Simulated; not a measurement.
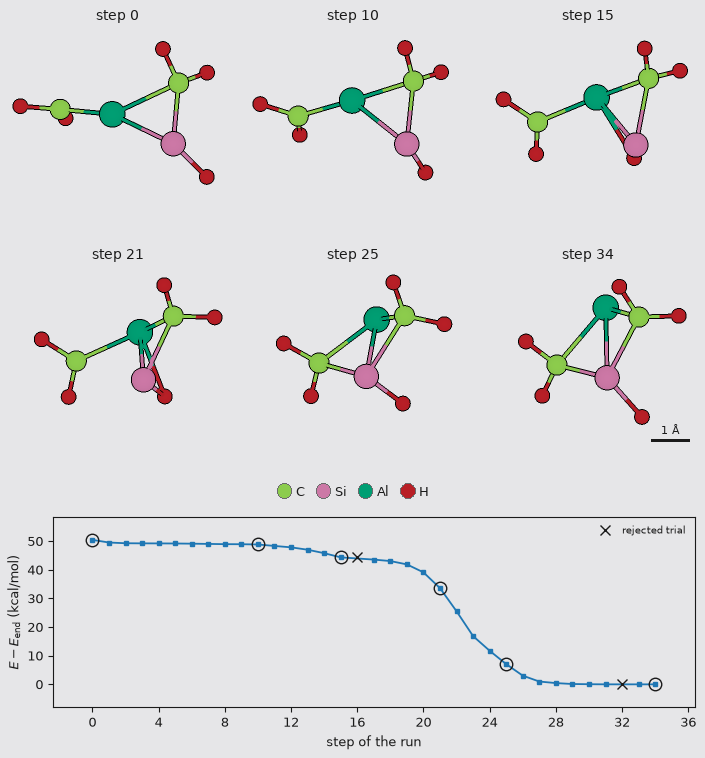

Frames of a relaxation of C2H5AlSi, marked on the history of the run. The picture is a ball-and-stick view, seen at a tilt.



All numbers below come from RKS PBE0-D4/def2-TZVP.

The input:
```yaml
crystal:
  periodic: [false, false, false]
  atoms:
    - {symbol: C, position_ang: [-0.210395, 1.635172, -1.541465]}
    - {symbol: Si, position_ang: [-0.295924, -0.520120, 2.105667]}
    - {symbol: C, position_ang: [0.694768, -1.238204, 0.678839]}
    - {symbol: Al, position_ang: [-0.043123, 0.547301, -0.075361]}
    - {symbol: H, position_ang: [-0.910322, 1.390038, -2.361908]}
    - {symbol: H, position_ang: [0.172599, 2.669873, -1.594430]}
    - {symbol: H, position_ang: [0.476623, -2.155023, 0.093008]}
    - {symbol: H, position_ang: [1.781384, -1.001794, 0.658055]}
    - {symbol: H, position_ang: [-1.615585, -1.279979, 1.892323]}
basis:
  gaussian: {orbitals: def2-TZVP}
hamiltonian: {xc: pbe0, dispersion: d4}
relax: {f_tol: 0.005, max_steps: 200}
```

Launched with:
```bash
dft run in.yaml --threads 2 --pin off --events-out ev --progress --plain --max-ram 4352MiB
```

**What happens along the run?**

Over 32 accepted moves (34 points after the start) the energy falls by 50.5 kcal/mol. The largest force component goes from 0.55 to 0.0027 eV/Å. The line search rejected the trial steps at points 16, 32 of the run, counted from 0. Al4 moves most after the best rigid fit: 1.85 Å. Largest moves by element: Al 1.85 Å, H 1.47 Å, Si 1.45 Å, C 1.01 Å. Some distances before and after: C1–Si2 4.237 → 1.824 Å, C1–Al4 1.833 → 2.100 Å, Si2–Al4 2.441 → 2.609 Å, Si2–C3 1.880 → 1.824 Å. New bonds form, among them: C1–Si2 (4.24 → 1.82 Å). Among the angles between lasting bonds that change: C1–Al4–Si2 164.7° → 43.9°, C1–Al4–C3 146.5° → 84.5°, Al4–C1–H6 124.2° → 98.4°. From step 0 to 10: H9 moves most (0.60 Å), energy −1.61 kcal/mol. From step 10 to 15: H9 moves most (0.94 Å), energy −4.50 kcal/mol. From step 15 to 21: Si2 moves most (0.64 Å), energy −10.7 kcal/mol. From step 21 to 25: Si2 moves most (0.56 Å), energy −26.5 kcal/mol. From step 25 to 34: H9 moves most (0.48 Å), energy −7.07 kcal/mol.

Run time: the PBE0-D4/def2-TZVP run behind this (9 atoms in its input) took 2.3 min on 2 threads of Arm Neoverse V2. The host was shared with other jobs. The program was a development build.
